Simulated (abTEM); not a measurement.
# Rocking curve of the 100 reflection of AlN

AlN in the hexagonal space group P6₃mc, a = 3.134 Å and c = 5.039 Å. A beam of 200 keV electrons is tilted in steps through the Bragg condition of 100 (1.0 on the axis, a tilt of 4.62 mrad), in a multislice simulation (abTEM) with the atoms at rest. It is also turned 55 mrad off the zone axis [001], so that at the Bragg condition 88 % or more of the intensity stays in the row of reflections through the direct beam and 100.

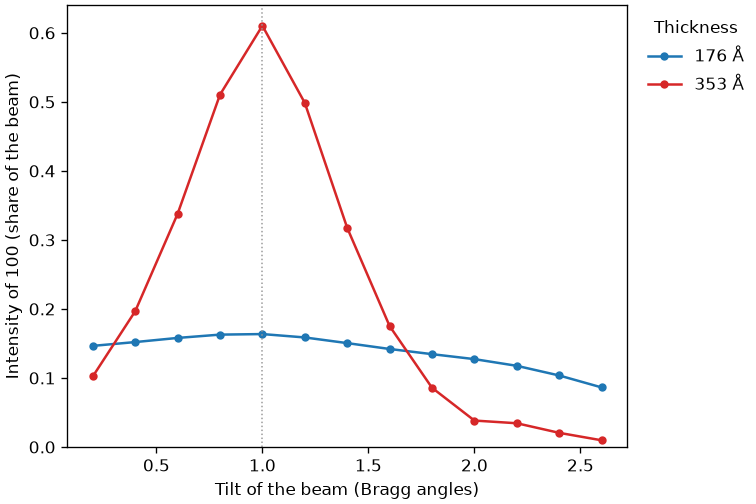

Behind 176 Å the curve is a single broad hump of 16 %. Behind 353 Å the highest value shown is 61 %, at the Bragg condition. The potential includes the change by bonding. With free atoms alone the curve for 353 Å would differ by up to 10 % of its highest value; such differences let electron diffraction measure bonding.

Run time: 48 s on 1 thread of Arm Neoverse N1, shared host (abTEM, rocking curves, AlN).
